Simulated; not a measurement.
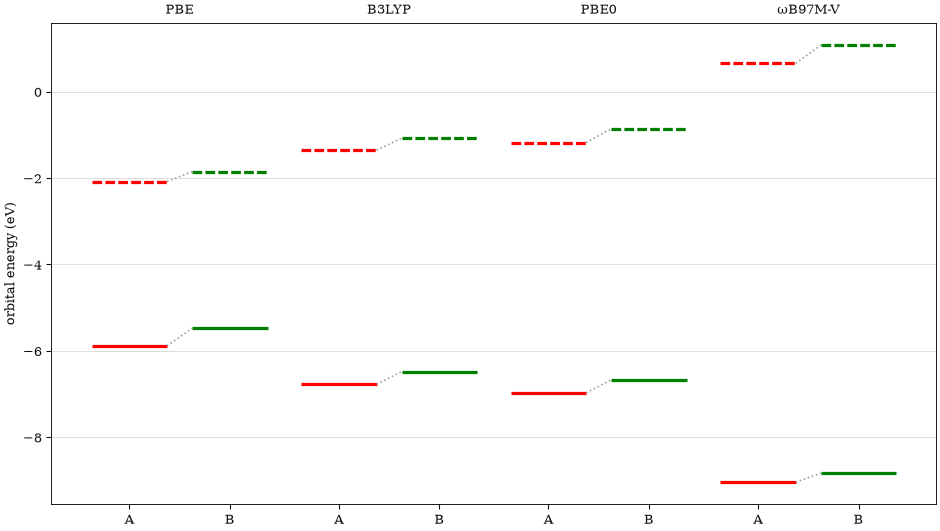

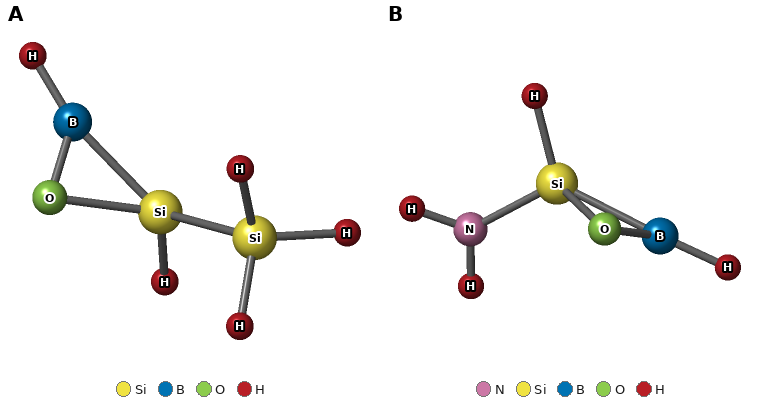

One change: A, BSi₂H₅O (SMILES [SiH3][Si@@H]1BO1), becomes B, BSiNH₄O (SMILES N[Si@@H]1BO1). SiH₃ on Si is replaced by NH₂. HOMO (solid) and LUMO (dashed) computed in def2-TZVPP at PBE0-D4/def2-TZVP geometries, both minima by their frequencies, gas phase. Empty levels above zero depend strongly on the basis.

What does the change do to HOMO and LUMO?

Answer. PBE: the HOMO rises by 0.40 eV, the LUMO rises by 0.23 eV, and the separation goes from 3.80 to 3.63 eV. B3LYP: the HOMO rises by 0.29 eV, the LUMO rises by 0.28 eV, and the separation goes from 5.42 to 5.41 eV. PBE0: the HOMO rises by 0.30 eV, the LUMO rises by 0.32 eV, and the separation goes from 5.79 to 5.81 eV. ωB97M-V: the HOMO rises by 0.21 eV, the LUMO rises by 0.42 eV, and the separation goes from 9.70 to 9.91 eV.

Do the functionals agree on the effect?

Answer. They agree on the direction for both levels; the HOMO shift lies between 0.21 and 0.40 eV and the LUMO shift between 0.23 and 0.42 eV, while the separations themselves differ by up to 6.3 eV between functionals.
